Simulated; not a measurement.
BClH₂···H₄OSi

```yaml
atoms:
  - { symbol: B, position_ang: [-0.0767, -0.3276, -0.2192] }
  - { symbol: H, position_ang: [-0.4905, -0.6028, 0.8731] }
  - { symbol: Cl, position_ang: [1.5717, -0.8107, -0.6177] }
  - { symbol: H, position_ang: [-0.7709, 0.1445, -1.0832] }
  - { symbol: O, position_ang: [0.2029, 1.8347, 1.2040] }
  - { symbol: Si, position_ang: [1.7313, 2.2256, 1.8398] }
  - { symbol: H, position_ang: [2.6132, 1.0167, 1.9529] }
  - { symbol: H, position_ang: [2.3184, 3.2156, 0.8888] }
  - { symbol: H, position_ang: [1.5896, 2.8471, 3.2005] }
  - { symbol: H, position_ang: [-0.2703, 1.0822, 1.6429] }
```

Not at a stationary point (largest force 0.7 eV/Å).

The calculation used RKS BLYP-D4/def2-SVP.

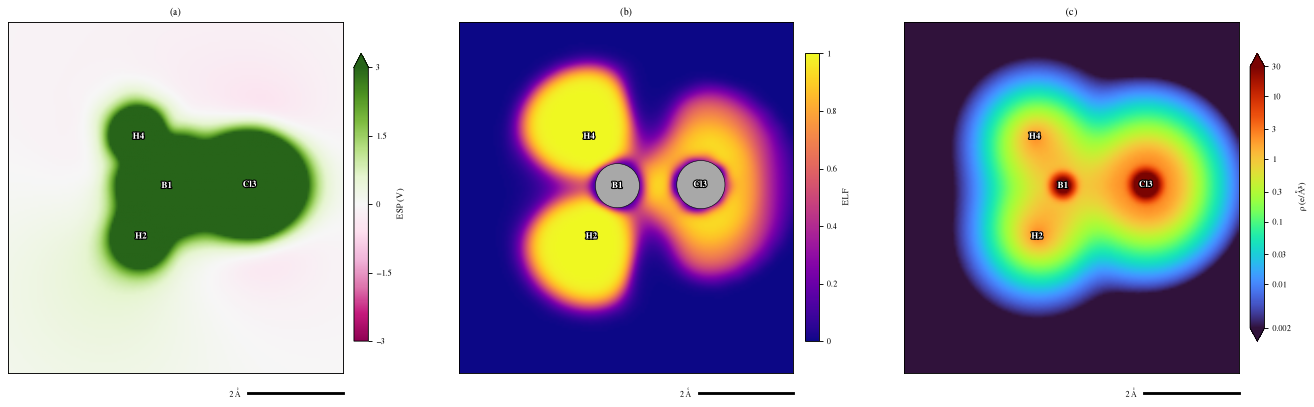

Figure 1. (a) electrostatic potential; (b) ELF; (c) total electron density on the plane of atoms H2, B1 and Cl3. Grey discs cover the atomic cores in the ELF map.

### What does the map show?

The section cuts through B, H and Cl sites.
B–Cl (1.76 Å): ρ is about 1.3 e/Å³ halfway; the ELF peaks at about 0.90 between the atoms; a shared but strongly polarised pair.
B–H (1.20 Å): ρ at the midpoint is about 1.2 e/Å³; the ELF climbs to about 1 towards the hydrogen, as it does in any bond to H (a covalent bond by its length).
The ELF also peaks beside Cl3, away from the bonds: lone-pair regions.
Outside the dense part of the complex the potential is most negative (−0.5 V) near Cl3.

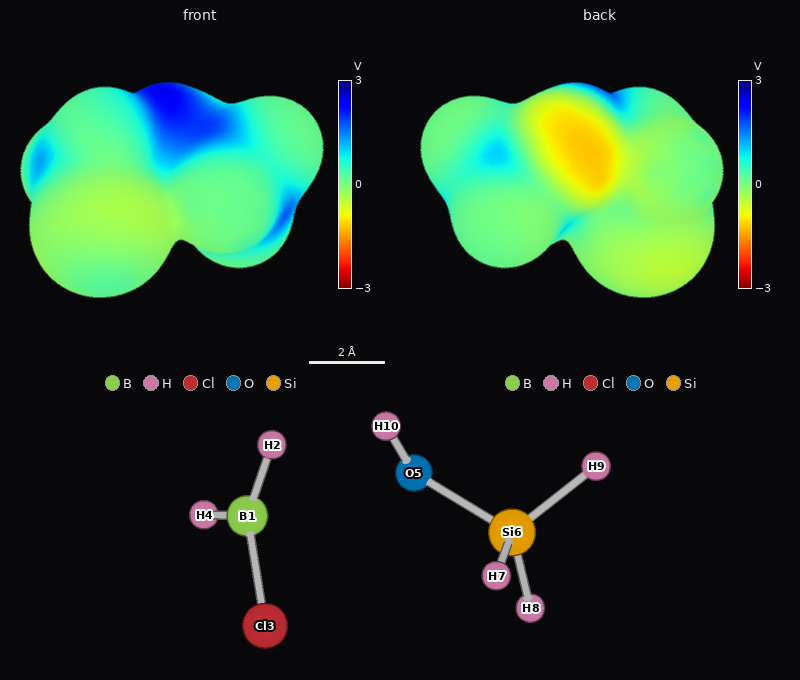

Figure 2. The electrostatic potential painted on the density surface at 0.002 e/bohr³, seen from the front and from behind; red is negative and blue positive. The bare structure is drawn below in the same view.

### Which sites attract a positive test charge, and which a negative one?

A positive charge is drawn to the negative regions and a negative charge to the positive ones. The most negative region (about −1.2 V) lies over O5, the most positive (about +2.2 V) over H10. Cl3 shows a σ-hole: about +0.3 V at the tip opposite its bond, against about −0.2 V on its flanks. O5 is a likely acceptor of a hydrogen bond.

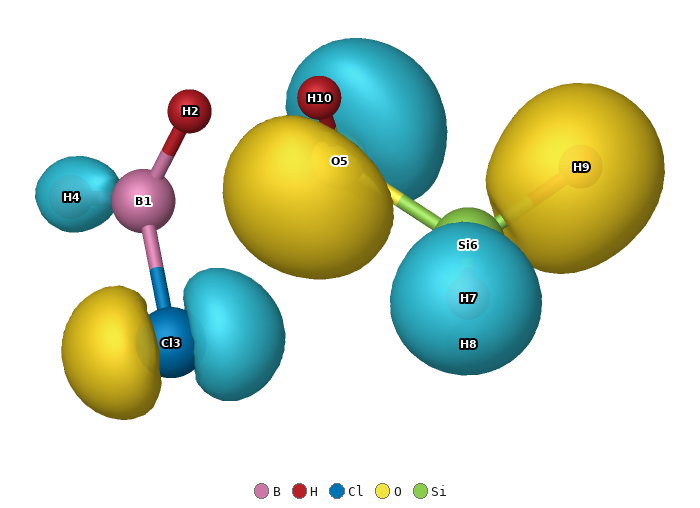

Figure 3. The HOMO−1 at ±0.1 Å⁻³ᐟ² (yellow and cyan are the two phases), seen at a tilt.

### Describe this orbital and give its energy.

By Hirshfeld shares it lies mainly on O5 (about 50 %), Si6 (about 15 %), H9 (about 10 %), Cl3 (about 10 %) and H7 (about 5 %). Its energy is −7.20 eV.

A run of the BLYP-D4/def2-SVP relaxation behind this (10 atoms in its input) took 24 s on 2 threads of Arm Neoverse V2, with a peak memory of 0.14 GiB. Launch command: `dft run input.yaml --threads 2 --pin off --max-ram 3072MiB --backend cpu --events-out ev --progress --plain --runs-dir out`. The host was shared, so the time is rough. The program was a development build.
